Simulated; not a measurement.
# Bi3.2O66.1Te30.6 (186 atoms): melt and quench, part 3 of 6

Aim: cool Bi3.2O66.1Te30.6 (186 atoms) from the melt with forces from DFT, and see what structure freezes in.

Kohn-Sham DFT, r2SCAN+D3(BJ), PAW (set soft_2), plane waves.

The cell: 6 Bi, 123 O and 57 Te. The Brillouin zone is sampled at Γ only, in a cell whose shortest periodic width is 15 Å. No spin–orbit coupling is included.

So far, density (g/cm³): step 5 (distances and neighbours late in the run) 5.43.

### Step 6. Quench from 1350 to 300 K

The set temperature is lowered linearly, to freeze the liquid.

input.yaml

```yaml
crystal:
  lattice:
    - [14.7506, 0.0, 0.0]
    - [0.0, 14.7506, 0.0]
    - [0.0, 0.0, 14.7506]
  atoms:
    - { symbol: Bi, position: [0.6145, 0.03354, 0.22405] }
    - { symbol: Bi, position: [0.70024, 0.31204, 0.79638] }
    - { symbol: Bi, position: [0.47905, 0.38922, 0.69417] }
    - { symbol: Bi, position: [0.06902, 0.591, 0.91215] }
    - { symbol: Bi, position: [0.82854, 0.9695, 0.34584] }
    - { symbol: Bi, position: [0.96444, 0.27427, 0.69936] }
    - { symbol: O, position: [0.15515, 0.61669, 0.57804] }
    - { symbol: O, position: [0.13576, 0.47215, 0.88739] }
    - { symbol: O, position: [0.00025, 0.79865, 0.43871] }
    - { symbol: O, position: [0.84244, 0.60284, 0.81774] }
    - { symbol: O, position: [0.93996, 0.48539, 0.32892] }
    - { symbol: O, position: [0.35114, 0.40133, 0.84047] }
    - { symbol: O, position: [0.5732, 0.01566, 0.70741] }
    - { symbol: O, position: [0.7133, 0.17944, 0.23669] }
    - { symbol: O, position: [0.06789, 0.56817, 0.21157] }
    - { symbol: O, position: [0.10224, 0.07991, 0.9582] }
    - { symbol: O, position: [0.46007, 0.26749, 0.79179] }
    - { symbol: O, position: [0.29786, 0.53816, 0.54722] }
    - { symbol: O, position: [0.43819, 0.1231, 0.66436] }
    - { symbol: O, position: [0.92805, 0.68052, 0.08536] }
    - { symbol: O, position: [0.128, 0.28563, 0.0754] }
    - { symbol: O, position: [0.08905, 0.91907, 0.56255] }
    - { symbol: O, position: [0.54923, 0.78273, 0.97272] }
    - { symbol: O, position: [0.91823, 0.08556, 0.54333] }
    - { symbol: O, position: [0.9792, 0.57759, 0.5056] }
    - { symbol: O, position: [0.5651, 0.38745, 0.82966] }
    - { symbol: O, position: [0.70046, 0.70297, 0.15334] }
    - { symbol: O, position: [0.00332, 0.95811, 0.41644] }
    - { symbol: O, position: [0.84589, 0.27179, 0.83681] }
    - { symbol: O, position: [0.1284, 0.6373, 0.07485] }
    - { symbol: O, position: [0.40088, 0.67857, 0.5671] }
    - { symbol: O, position: [0.51712, 0.70022, 0.23332] }
    [... 148 atom lines left out ...]
    - { symbol: Te, position: [0.75737, 0.34672, 0.50832] }
    - { symbol: Te, position: [0.02212, 0.68959, 0.15801] }
    - { symbol: Te, position: [0.63191, 0.57704, 0.2695] }
    - { symbol: Te, position: [0.48392, 0.33849, 0.42844] }
    - { symbol: Te, position: [0.89921, 0.76003, 0.37439] }
    - { symbol: Te, position: [0.35143, 0.26149, 0.8707] }
kpoints:
  mp_grid: { grid: [1, 1, 1] }
hamiltonian:
  xc: r2scan
  dispersion: d3bj
scf:
  occupations: { method: fermi_dirac, width: 0.116 }
output:
  forces: true
md:
  timestep: 2
  n_steps: 270
  ensemble: nvt_langevin
  temperature: 1350
  initial_velocities: maxwell_boltzmann
  seed: 206
  temperature_schedule: [{ n_steps: 270, end_temperature: 300.0 }]
```

The run is started by

```bash
dft run input.yaml --threads 32 --pin off --max-ram 92160MiB --backend cuda --events-out ev --progress --plain --runs-dir out --max-vram 78GiB
```

The log of the run:

```text
[...]
Crystal: 186 atoms, lattice volume = 3209.439 Å³
Basis set: ecut = 500 eV, 81313 PW (Γ), exchange–correlation on 432×432×432 points (64 copies of the dense FFT grid, shifted against one another)
Bands: 1062, of which v1, the nominal top of the filled ones, is band 870 counted from 1 (869 counted from 0)
Symmetry: 1 space group operations
k-points: 1
[...]
SCF iter   1: F=—  HF=-542914.614000 eV  |F-HF|=—  |Δ(HF+E_count)|=         —  Δρ=1.30e-2  dr2=9.91e0  dr2_τ=8.93e0  ethr=1.77e-3  ⟨swp⟩=5.0  Hψ=4670  notcnv=0  defer=107
[...]
SCF iter   2: F=—  HF=-542922.536225 eV  |F-HF|=—  |Δ(HF+E_count)|=    7.92e0  Δρ=2.87e-2  dr2=5.09e1  dr2_τ=2.33e0  ethr=5.70e-4  ⟨swp⟩=3.0  Hψ=2237  notcnv=0  defer=116  recentre
[...]
SCF iter  28: F=-542916.539583 eV  HF=-542916.539584 eV  |F-HF|=4.67e-8  |Δ(HF+E_count)|=   1.18e-8  Δρ=1.30e-6  dr2=6.06e-8  dr2_τ=3.01e-9  ethr=5.75e-12  ⟨swp⟩=4.0  Hψ=2528  notcnv=0
SCF 1 converged in 28 iterations: F = -542916.539583 eV  dr2 = 6.06e-8
[...]
md step     0: t =     0.00 fs  T =  1342.7 K (target 1350.0 K)  F+E_penalty+E_count = -542916.53958348 eV  E_kin = 32.282685 eV  (28 SCF iters)
[... from here on, the SCF cycles and remarks between the steps are left out ...]
md step    15: t =    30.00 fs  T =  1371.0 K (target 1293.6 K)  F+E_penalty+E_count = -542920.88078080 eV  E_kin = 32.961366 eV  (16 SCF iters)
md step    36: t =    72.00 fs  T =  1467.0 K (target 1211.9 K)  F+E_penalty+E_count = -542924.28351492 eV  E_kin = 35.270187 eV  (12 SCF iters)
md step    57: t =   114.00 fs  T =  1364.2 K (target 1130.3 K)  F+E_penalty+E_count = -542926.87163040 eV  E_kin = 32.798703 eV  (11 SCF iters)
md step    78: t =   156.00 fs  T =  1420.6 K (target 1048.6 K)  F+E_penalty+E_count = -542932.13681686 eV  E_kin = 34.154862 eV  (11 SCF iters)
md step    99: t =   198.00 fs  T =  1222.8 K (target 966.9 K)  F+E_penalty+E_count = -542930.75473388 eV  E_kin = 29.398009 eV  (12 SCF iters)
md step   120: t =   240.00 fs  T =  1067.9 K (target 885.3 K)  F+E_penalty+E_count = -542930.56495819 eV  E_kin = 25.673975 eV  (14 SCF iters)
md step   141: t =   282.00 fs  T =  1038.9 K (target 803.6 K)  F+E_penalty+E_count = -542936.01974469 eV  E_kin = 24.977646 eV  (11 SCF iters)
md step   162: t =   324.00 fs  T =  1025.2 K (target 721.9 K)  F+E_penalty+E_count = -542940.80678134 eV  E_kin = 24.648504 eV  (12 SCF iters)
md step   183: t =   366.00 fs  T =   862.1 K (target 640.3 K)  F+E_penalty+E_count = -542944.05269429 eV  E_kin = 20.728069 eV  (12 SCF iters)
md step   204: t =   408.00 fs  T =   881.8 K (target 558.6 K)  F+E_penalty+E_count = -542949.28835967 eV  E_kin = 21.199758 eV  (11 SCF iters)
md step   222: t =   444.00 fs  T =   705.3 K (target 488.6 K)  F+E_penalty+E_count = -542949.71078904 eV  E_kin = 16.957618 eV  (11 SCF iters)
md step   225: t =   450.00 fs  T =   745.5 K (target 476.9 K)  F+E_penalty+E_count = -542951.14093973 eV  E_kin = 17.923314 eV  (9 SCF iters)
md step   228: t =   456.00 fs  T =   726.6 K (target 465.3 K)  F+E_penalty+E_count = -542951.88979371 eV  E_kin = 17.468176 eV  (8 SCF iters)
md step   231: t =   462.00 fs  T =   703.8 K (target 453.6 K)  F+E_penalty+E_count = -542952.79481180 eV  E_kin = 16.920875 eV  (8 SCF iters)
md step   234: t =   468.00 fs  T =   679.6 K (target 441.9 K)  F+E_penalty+E_count = -542953.30299965 eV  E_kin = 16.340067 eV  (8 SCF iters)
md step   237: t =   474.00 fs  T =   657.9 K (target 430.3 K)  F+E_penalty+E_count = -542953.94877386 eV  E_kin = 15.818491 eV  (8 SCF iters)
md step   240: t =   480.00 fs  T =   643.1 K (target 418.6 K)  F+E_penalty+E_count = -542954.08398388 eV  E_kin = 15.462464 eV  (10 SCF iters)
md step   243: t =   486.00 fs  T =   586.9 K (target 406.9 K)  F+E_penalty+E_count = -542953.79345064 eV  E_kin = 14.110864 eV  (8 SCF iters)
md step   246: t =   492.00 fs  T =   593.6 K (target 395.3 K)  F+E_penalty+E_count = -542954.41229788 eV  E_kin = 14.270547 eV  (8 SCF iters)
md step   249: t =   498.00 fs  T =   608.6 K (target 383.6 K)  F+E_penalty+E_count = -542955.42920868 eV  E_kin = 14.631413 eV  (8 SCF iters)
md step   252: t =   504.00 fs  T =   595.6 K (target 371.9 K)  F+E_penalty+E_count = -542955.86780595 eV  E_kin = 14.318450 eV  (8 SCF iters)
md step   255: t =   510.00 fs  T =   574.5 K (target 360.3 K)  F+E_penalty+E_count = -542955.97706365 eV  E_kin = 13.811796 eV  (8 SCF iters)
md step   258: t =   516.00 fs  T =   568.4 K (target 348.6 K)  F+E_penalty+E_count = -542956.32150965 eV  E_kin = 13.666514 eV  (8 SCF iters)
md step   261: t =   522.00 fs  T =   526.2 K (target 336.9 K)  F+E_penalty+E_count = -542956.27066383 eV  E_kin = 12.652018 eV  (8 SCF iters)
md step   264: t =   528.00 fs  T =   509.6 K (target 325.3 K)  F+E_penalty+E_count = -542956.49940337 eV  E_kin = 12.250826 eV  (8 SCF iters)
md step   267: t =   534.00 fs  T =   491.9 K (target 313.6 K)  F+E_penalty+E_count = -542957.15965461 eV  E_kin = 11.826999 eV  (8 SCF iters)
md step   269: t =   538.00 fs  T =   485.3 K (target 305.8 K)  F+E_penalty+E_count = -542957.93396254 eV  E_kin = 11.668594 eV  (8 SCF iters)
md step   270: t =   540.00 fs  T =   499.8 K (target 301.9 K)  F+E_penalty+E_count = -542958.29634988 eV  E_kin = 12.017341 eV  (10 SCF iters)
SCF converged after 10 iterations
[...]
Free energy (F): -542958.296350 eV
[...]
Internal energy: -542958.204078 eV  (E = F + TS)
E sigma→0 (E₀):  -542958.250214 eV
Entropy (-TS):   -0.092272 eV (-0.496 meV/atom)
Fermi energy:    7.662547 eV
[...]
--- Forces (eV/Å), atoms counted from 1 ---
[... 186 lines of forces left out ...]
  max |Σ_I F_I| component: 4.25e-5 eV/Å
--- MD trajectory: 270 steps, t = 0.0 → 540.0 fs ---
[...]
```

Run time: 11 min. Hardware: 1 × NVIDIA GB200 with 32 threads of Arm Neoverse V2, shared host; peak memory 2.4 GiB.

That memory is the host's.

The trajectory, sampled:

```csv
time (fs),T (K),potential (meV/atom)
0.0,1343,0.0
36.0,1380,-22.8
72.0,1467,-41.6
108.0,1351,-51.6
144.0,1392,-79.8
180.0,1254,-74.8
216.0,1205,-80.0
252.0,1070,-85.5
288.0,1057,-106.8
324.0,1025,-130.5
360.0,931,-149.3
396.0,732,-155.7
432.0,762,-174.5
468.0,680,-197.7
504.0,596,-211.4
540.0,500,-224.5
```

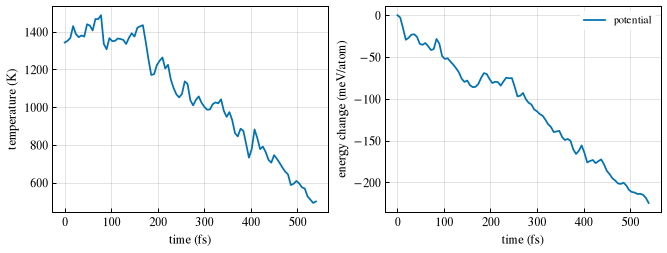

Temperature and energies against time.

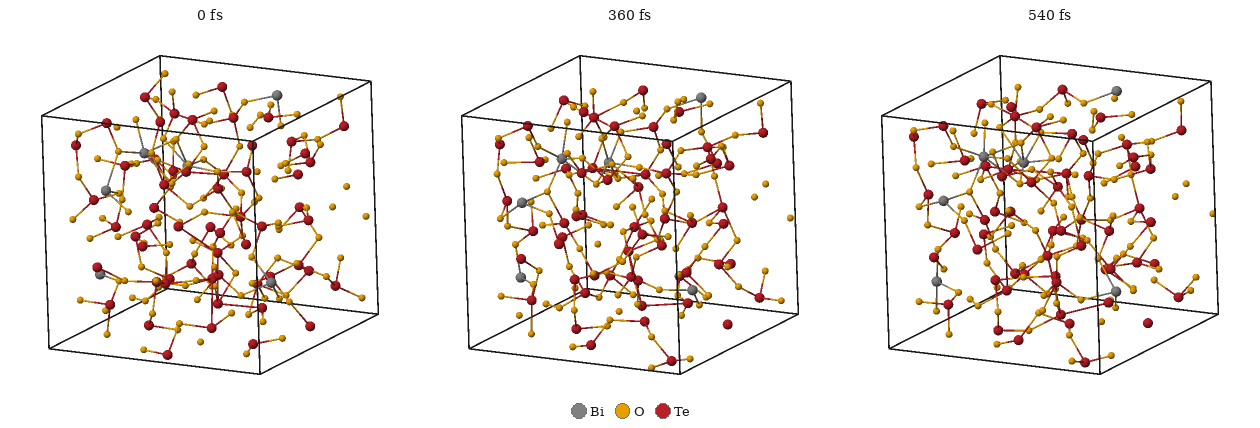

3 frames of the run. Bonds to atoms that aren't drawn are left out.

Mean square displacement at the end: Bi 0.33 Å², O 1.4 Å², Te 0.51 Å².

Potential energy along the quench, in blocks of steps:

| from (ps) | to (ps) | mean T (K) | potential energy (meV/atom, from the first step) |
| --- | --- | --- | --- |
| 0.00 | 0.04 | 1376 | -17.3 |
| 0.04 | 0.08 | 1439 | -35.5 |
| 0.08 | 0.12 | 1348 | -47.1 |
| 0.13 | 0.16 | 1382 | -76.5 |
| 0.17 | 0.20 | 1264 | -77.1 |
| 0.21 | 0.25 | 1152 | -78.3 |
| 0.25 | 0.29 | 1067 | -97.7 |
| 0.29 | 0.32 | 1007 | -120.3 |
| 0.33 | 0.36 | 983 | -141.0 |
| 0.37 | 0.40 | 834 | -157.1 |
| 0.40 | 0.43 | 804 | -173.3 |
| 0.44 | 0.47 | 714 | -186.6 |
| 0.47 | 0.50 | 614 | -204.6 |
| 0.51 | 0.54 | 528 | -216.2 |

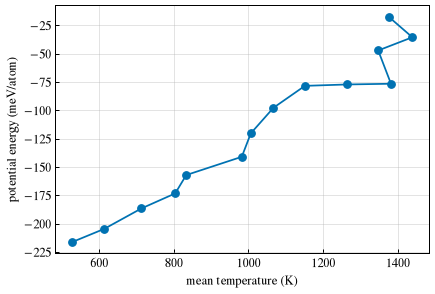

Potential energy against temperature along the quench.

The set temperature runs from 1350 K to 300 K at 1944 K/ps. The potential energy falls by 199 meV/atom from the first block (1376 K) to the last (528 K); harmonic vibrations alone would give 110 meV/atom, and the rest comes from structural change and anharmonicity.

### Step 7. Held at 300 K

A hold at room temperature samples the structure of the quenched cell.

input.yaml

```yaml
crystal:
  lattice:
    - [14.7506, 0.0, 0.0]
    - [0.0, 14.7506, 0.0]
    - [0.0, 0.0, 14.7506]
  atoms:
    - { symbol: Bi, position: [0.61445, 0.01646, 0.19095] }
    - { symbol: Bi, position: [0.72167, 0.32086, 0.78766] }
    - { symbol: Bi, position: [0.49143, 0.37827, 0.70916] }
    - { symbol: Bi, position: [0.10408, 0.60958, 0.94166] }
    - { symbol: Bi, position: [0.80081, 0.97476, 0.30055] }
    - { symbol: Bi, position: [0.97713, 0.26847, 0.65834] }
    - { symbol: O, position: [0.11421, 0.54177, 0.54196] }
    - { symbol: O, position: [0.16596, 0.48705, 0.89229] }
    - { symbol: O, position: [0.95348, 0.78622, 0.46996] }
    - { symbol: O, position: [0.85472, 0.62324, 0.80062] }
    - { symbol: O, position: [0.85429, 0.56415, 0.38194] }
    - { symbol: O, position: [0.35904, 0.38801, 0.80591] }
    - { symbol: O, position: [0.60253, 0.00114, 0.69122] }
    - { symbol: O, position: [0.69332, 0.16384, 0.18116] }
    - { symbol: O, position: [0.0799, 0.60251, 0.23543] }
    - { symbol: O, position: [0.1233, 0.08971, 0.85067] }
    - { symbol: O, position: [0.46317, 0.25283, 0.83865] }
    - { symbol: O, position: [0.30723, 0.49742, 0.52781] }
    - { symbol: O, position: [0.43683, 0.09635, 0.68145] }
    - { symbol: O, position: [0.9107, 0.68528, 0.21621] }
    - { symbol: O, position: [0.08055, 0.23777, 0.02466] }
    - { symbol: O, position: [0.07105, 0.90739, 0.56829] }
    - { symbol: O, position: [0.59951, 0.7705, 0.91929] }
    - { symbol: O, position: [0.91476, 0.11603, 0.60037] }
    - { symbol: O, position: [0.94459, 0.5524, 0.54058] }
    - { symbol: O, position: [0.57651, 0.41699, 0.82026] }
    - { symbol: O, position: [0.78442, 0.73676, 0.08398] }
    - { symbol: O, position: [0.97058, 0.97184, 0.42062] }
    - { symbol: O, position: [0.831, 0.24067, 0.85102] }
    - { symbol: O, position: [0.00433, 0.60159, 0.06781] }
    - { symbol: O, position: [0.4175, 0.64667, 0.56686] }
    - { symbol: O, position: [0.45803, 0.74951, 0.29436] }
    [... 148 atom lines left out ...]
    - { symbol: Te, position: [0.79201, 0.35615, 0.53818] }
    - { symbol: Te, position: [0.02974, 0.7219, 0.19301] }
    - { symbol: Te, position: [0.55484, 0.54853, 0.25688] }
    - { symbol: Te, position: [0.45184, 0.28557, 0.47847] }
    - { symbol: Te, position: [0.89854, 0.74868, 0.34116] }
    - { symbol: Te, position: [0.34257, 0.25829, 0.85651] }
kpoints:
  mp_grid: { grid: [1, 1, 1] }
hamiltonian:
  xc: r2scan
  dispersion: d3bj
scf:
  occupations: { method: fermi_dirac, width: 0.05 }
output:
  forces: true
md:
  timestep: 2
  n_steps: 200
  ensemble: nvt_nose_hoover
  temperature: 300
  initial_velocities: maxwell_boltzmann
  seed: 7722
```

The log of the run:

```text
[...]
Crystal: 186 atoms, lattice volume = 3209.439 Å³
Basis set: ecut = 500 eV, 81313 PW (Γ), exchange–correlation on 432×432×432 points (64 copies of the dense FFT grid, shifted against one another)
Bands: 1056, of which v1, the nominal top of the filled ones, is band 870 counted from 1 (869 counted from 0)
Symmetry: 1 space group operations
k-points: 1
[...]
SCF iter   1: F=—  HF=-542955.933819 eV  |F-HF|=—  |Δ(HF+E_count)|=         —  Δρ=9.63e-3  dr2=4.24e0  dr2_τ=8.69e0  ethr=1.77e-3  ⟨swp⟩=6.0  Hψ=4725  notcnv=0
[...]
SCF iter   3: F=—  HF=-542958.283729 eV  |F-HF|=—  |Δ(HF+E_count)|=   5.14e-2  Δρ=2.53e-3  dr2=2.23e-1  dr2_τ=2.42e-2  ethr=4.38e-5  ⟨swp⟩=4.0  Hψ=1396  notcnv=0  defer=119
[...]
SCF 1 converged in 13 iterations: F = -542958.270819 eV  dr2 = 2.69e-8
[...]
md step    12: t =    24.00 fs  T =   412.4 K  F+E_penalty+E_count = -542961.01796518 eV  E_kin = 9.862039 eV  conserved = -542951.10883447 eV  (5 SCF iters)
[... from here on, the SCF cycles and remarks between the steps are left out ...]
md step    33: t =    66.00 fs  T =   397.9 K  F+E_penalty+E_count = -542961.44608711 eV  E_kin = 9.515333 eV  conserved = -542951.11049840 eV  (5 SCF iters)
md step    54: t =   108.00 fs  T =   403.3 K  F+E_penalty+E_count = -542962.61111829 eV  E_kin = 9.643618 eV  conserved = -542951.10959554 eV  (5 SCF iters)
md step    75: t =   150.00 fs  T =   383.0 K  F+E_penalty+E_count = -542963.21656797 eV  E_kin = 9.159300 eV  conserved = -542951.11312291 eV  (5 SCF iters)
md step    96: t =   192.00 fs  T =   413.5 K  F+E_penalty+E_count = -542965.11621860 eV  E_kin = 9.888636 eV  conserved = -542951.12021595 eV  (5 SCF iters)
md step   117: t =   234.00 fs  T =   380.0 K  F+E_penalty+E_count = -542965.45717933 eV  E_kin = 9.087918 eV  conserved = -542951.12812131 eV  (5 SCF iters)
md step   138: t =   276.00 fs  T =   336.7 K  F+E_penalty+E_count = -542965.35724285 eV  E_kin = 8.052608 eV  conserved = -542951.12377663 eV  (4 SCF iters)
md step   159: t =   318.00 fs  T =   333.8 K  F+E_penalty+E_count = -542966.12935612 eV  E_kin = 7.982004 eV  conserved = -542951.12264601 eV  (6 SCF iters)
md step   180: t =   360.00 fs  T =   322.7 K  F+E_penalty+E_count = -542966.74085858 eV  E_kin = 7.717778 eV  conserved = -542951.12573465 eV  (10 SCF iters)
md step   195: t =   390.00 fs  T =   329.4 K  F+E_penalty+E_count = -542967.50354620 eV  E_kin = 7.877823 eV  conserved = -542951.12813640 eV  (5 SCF iters)
md step   198: t =   396.00 fs  T =   311.0 K  F+E_penalty+E_count = -542967.17646881 eV  E_kin = 7.438166 eV  conserved = -542951.12531202 eV  (5 SCF iters)
md step   199: t =   398.00 fs  T =   307.7 K  F+E_penalty+E_count = -542967.13131610 eV  E_kin = 7.357084 eV  conserved = -542951.12487739 eV  (5 SCF iters)
md step   200: t =   400.00 fs  T =   306.4 K  F+E_penalty+E_count = -542967.13602808 eV  E_kin = 7.326048 eV  conserved = -542951.12507863 eV  (10 SCF iters)
SCF converged after 10 iterations
[...]
Free energy (F): -542967.136028 eV
[...]
Internal energy: -542967.136026 eV  (E = F + TS)
E sigma→0 (E₀):  -542967.136027 eV
Entropy (-TS):   -0.000002 eV (-0.000 meV/atom)
Fermi energy:    7.660767 eV
[...]
--- Forces (eV/Å), atoms counted from 1 ---
[... 186 lines of forces left out ...]
  max |Σ_I F_I| component: 1.07e-4 eV/Å
--- MD trajectory: 200 steps, t = 0.0 → 400.0 fs ---
[...]
conserved energy: peak-to-peak 3.711e-2 eV (1.995e-4 eV/atom) over 400.0 fs
```

Elapsed: 4.9 min, on 1 × NVIDIA GB200 with 32 threads; peak memory 2.2 GiB; 14 min of CPU time.

That memory is the host's.

Rows from the run:

```csv
time (fs),T (K),potential (meV/atom),conserved (meV/atom)
0.0,300,0.0,0.00
30.0,430,-17.4,-0.10
54.0,358,-10.4,-0.05
84.0,417,-22.0,-0.08
108.0,403,-23.3,-0.07
138.0,393,-26.1,-0.09
162.0,391,-29.3,-0.12
192.0,414,-36.8,-0.13
216.0,357,-33.2,-0.13
246.0,334,-34.3,-0.10
266.0,327,-35.7,-0.13
294.0,326,-38.7,-0.13
318.0,334,-42.3,-0.14
348.0,328,-45.0,-0.15
372.0,339,-48.9,-0.17
400.0,306,-47.7,-0.15
```

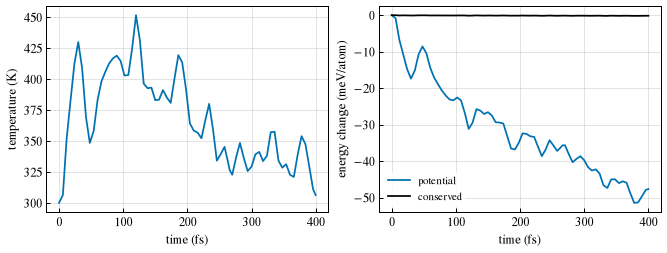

Temperature and energies against time.

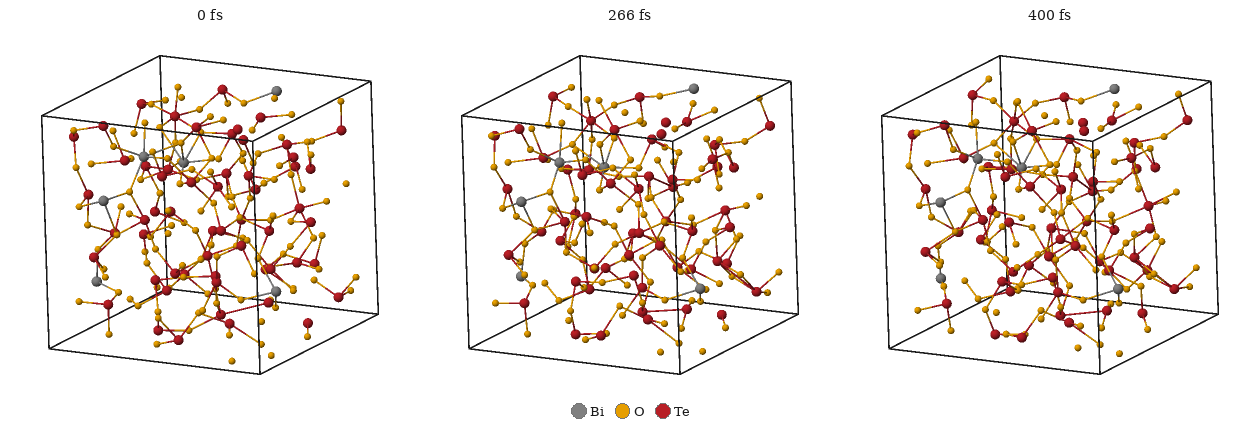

3 frames of the run. Bonds to atoms that aren't drawn are left out.

Mean square displacement from the first frame to the last: Bi 0.14 Å², O 0.50 Å², Te 0.27 Å².

Mean square displacement against time lag:

```csv
time lag (fs),Bi (Å²),O (Å²),Te (Å²)
2.0,2.0e-5,2.2e-4,3.1e-5
26.0,0.00325,0.0276,0.00496
42.0,0.00822,0.0520,0.0119
68.0,0.0201,0.0887,0.0274
92.0,0.0346,0.116,0.0443
108.0,0.0456,0.135,0.0564
134.0,0.0650,0.168,0.0770
158.0,0.0843,0.199,0.0961
174.0,0.0976,0.219,0.109
200.0,0.119,0.248,0.130
```

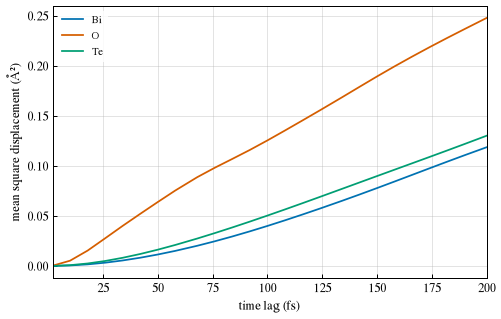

Mean square displacement, plotted against time lag.

Over the second half of 400 fs the temperature averages 342 K, falling from about 359 to 329 K (means over the first and last quarter of that half). The conserved energy stays within 0.20 meV/atom, peak to peak. From first frame to last O has the largest mean square displacement, 0.50 Å² at the end; the farthest move is 2.22 Å. The run spans 0.40 ps, too short for its means to be equilibrium values.

(Part 3 of 6 ends here.)

[Logs are printed without paths, hosts, clocks, repeated set-up lines and the standing remarks that a program may print on its own settings, such as how far it seeks lower states.]

[Hosts, paths, dates, database ids (printed as entryN), source tags and the programs' standing remarks are cut or masked in the printed files.]
